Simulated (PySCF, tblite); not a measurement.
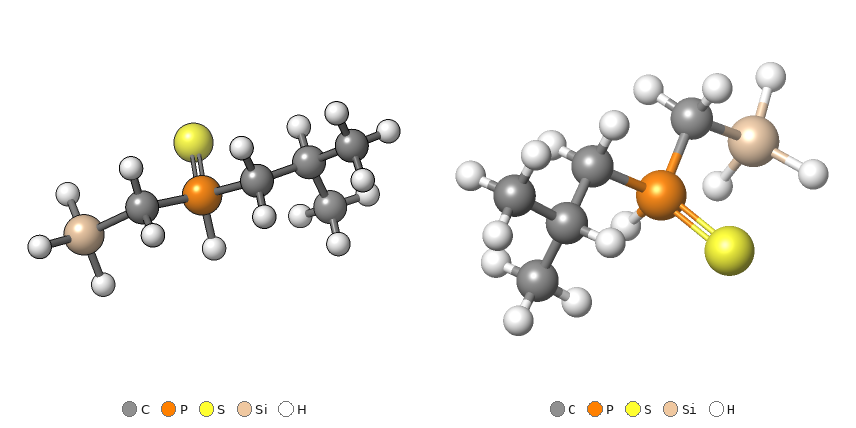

The same structure drawn twice, from different directions.

The computed structure is the end point of a GFN2-xTB optimisation. A GFN2-xTB frequency run at this geometry shows a minimum.

**What is the molecular formula?**

C5H15PSSi, 23 atoms: 5 carbon, 15 hydrogen, 1 phosphorus, 1 sulfur and 1 silicon.

**Which point group does it belong to?**

C1.

**Name functional groups in it.**

Among them: Si–H bond.

**How many bonds of each kind are drawn?**

11 C–H, 3 C–C, 3 Si–H, 2 C–P, 1 P–S, 1 C–Si, 1 P–H.

**Does it have rings?**

It has no ring.

More results for the same structure follow; atom numbers are the same in all pictures, views and colours differ.

**Electronic properties**

A GFN2-xTB frequency run at this geometry shows a minimum. Method: PBE0/pcSseg-1, gas phase (PySCF 2.14.0).

**Give the HOMO energy (Kohn–Sham orbital) at this level.**

−6.55 eV.

**What is the dipole moment?**

4.11 D.

**What is the LUMO energy (Kohn–Sham orbital)?**

0.38 eV.

**NMR shielding**

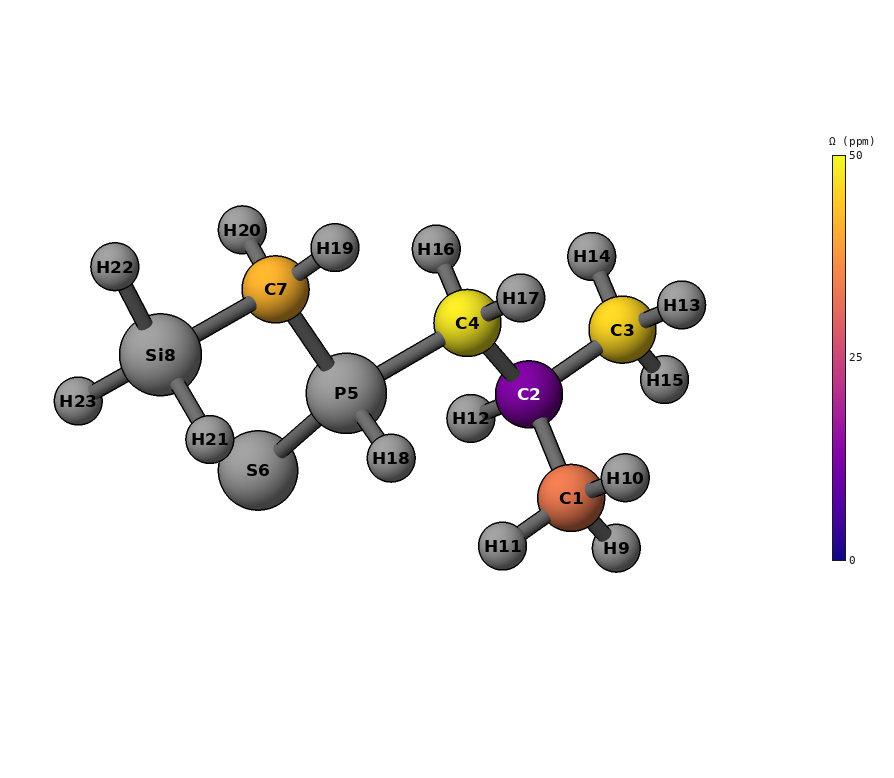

The C atoms are coloured by the span of their shielding tensor. A GFN2-xTB frequency run at this geometry shows a minimum. Properties computed with GIAO PBE0/pcSseg-1 NMR shielding, non-relativistic, gas phase (PySCF 2.14.0). Principal shieldings σ11 ≤ σ22 ≤ σ33, span Ω = σ33 − σ11, skew κ = 3(σiso − σ22)/Ω.

Give the shielding tensors of the C atoms.

| atom | σ11 | σ22 | σ33 | σiso | Ω | κ |
| --- | --- | --- | --- | --- | --- | --- |
| C1 | 150.8 | 156.7 | 184.6 | 164.0 | 33.7 | 0.65 |
| C2 | 152.6 | 160.9 | 165.7 | 159.7 | 13.1 | −0.26 |
| C3 | 142.3 | 152.5 | 188.1 | 161.0 | 45.8 | 0.56 |
| C4 | 115.6 | 135.6 | 163.6 | 138.3 | 48.0 | 0.17 |
| C7 | 154.0 | 161.0 | 195.8 | 170.3 | 41.7 | 0.67 |

Shieldings and span in ppm.

**Charges**

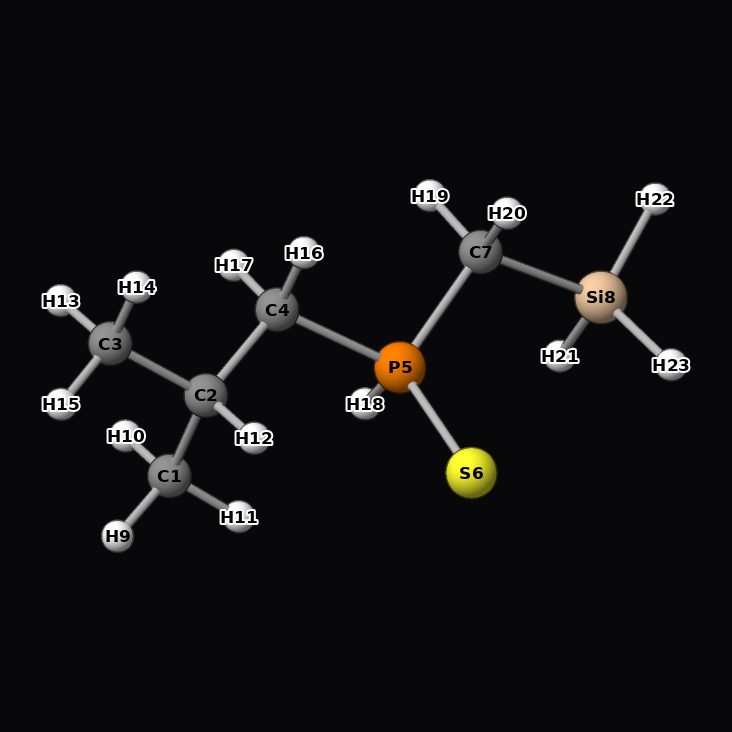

The questions are on Hirshfeld charges. A GFN2-xTB frequency run at this geometry shows a minimum. Level of theory: PBE0/pcSseg-1, gas phase (PySCF 2.14.0).

Give the Hirshfeld charges atom by atom.

```json
{"atom": "C1", "value (e)": "−0.12"}
{"atom": "C2", "value (e)": "−0.02"}
{"atom": "C3", "value (e)": "−0.12"}
{"atom": "C4", "value (e)": "−0.11"}
{"atom": "P5", "value (e)": "0.32"}
{"atom": "S6", "value (e)": "−0.30"}
{"atom": "C7", "value (e)": "−0.20"}
{"atom": "Si8", "value (e)": "0.31"}
{"atom": "H9", "value (e)": "0.04"}
{"atom": "H10", "value (e)": "0.03"}
{"atom": "H11", "value (e)": "0.03"}
{"atom": "H12", "value (e)": "0.03"}
{"atom": "H13", "value (e)": "0.04"}
{"atom": "H14", "value (e)": "0.04"}
{"atom": "H15", "value (e)": "0.04"}
{"atom": "H16", "value (e)": "0.05"}
{"atom": "H17", "value (e)": "0.04"}
{"atom": "H18", "value (e)": "0.00"}
{"atom": "H19", "value (e)": "0.05"}
{"atom": "H20", "value (e)": "0.05"}
{"atom": "H21", "value (e)": "−0.07"}
{"atom": "H22", "value (e)": "−0.08"}
{"atom": "H23", "value (e)": "−0.07"}
```

**Bond orders**

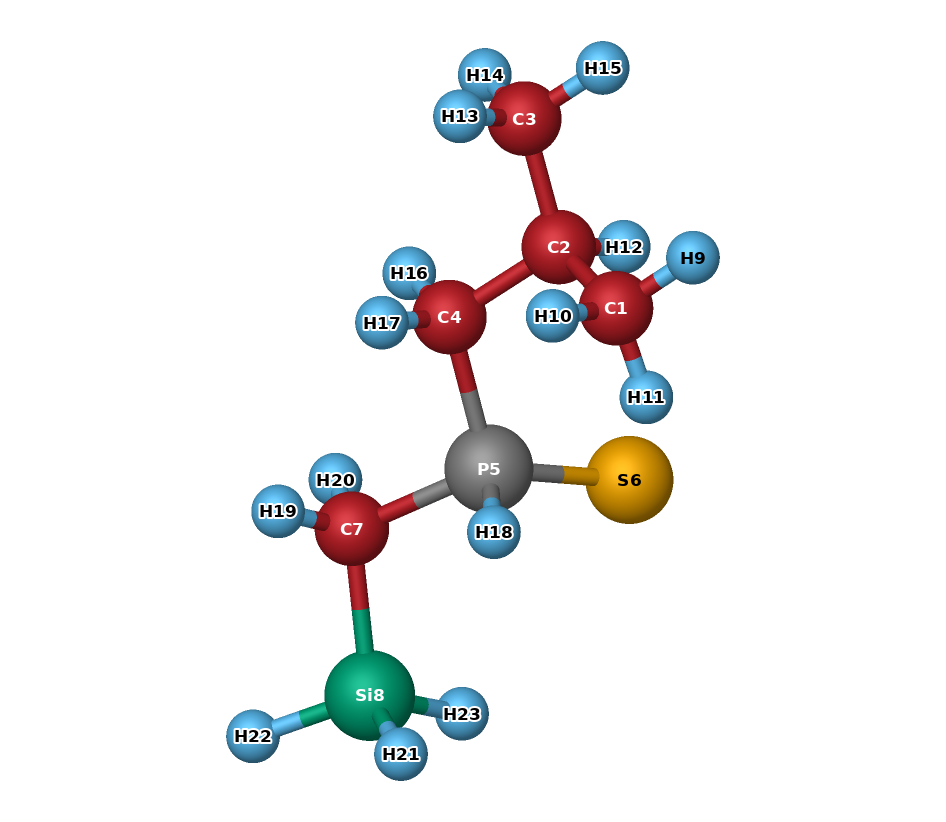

Every bond is drawn as one stick. A GFN2-xTB frequency run at this geometry shows a minimum. Level of theory: PBE0/pcSseg-1 (PySCF 2.14.0).

**Which bond between heavy atoms has the highest Mayer bond order?**

P5–S6, 1.67, at a length of 1.930 Å.

List the Mayer bond orders of C1–C2, C2–C3, C2–C4, C4–P5, P5–S6, P5–C7, C7–Si8 (bonds between heavy atoms, one of each equivalent set).

```csv
bond,Mayer order,length (Å)
C1–C2,1.02,1.524
C2–C3,1.04,1.526
C2–C4,1.00,1.528
C4–P5,0.89,1.841
P5–S6,1.67,1.930
P5–C7,0.94,1.822
C7–Si8,0.86,1.912
```

The geometry is semi-empirical. Around P, Si such bond lengths and angles can be off by a tenth of an ångström or more and by several degrees, and values that hang on the shape move with them.

Wall-clock, with 23 atoms in the input: PBE0/pcSseg-1 NMR shielding in PySCF, 58 s, on one thread of Arm Neoverse V1. Time covers all that its run computed. The hosts were shared with other jobs, which can slow a run.
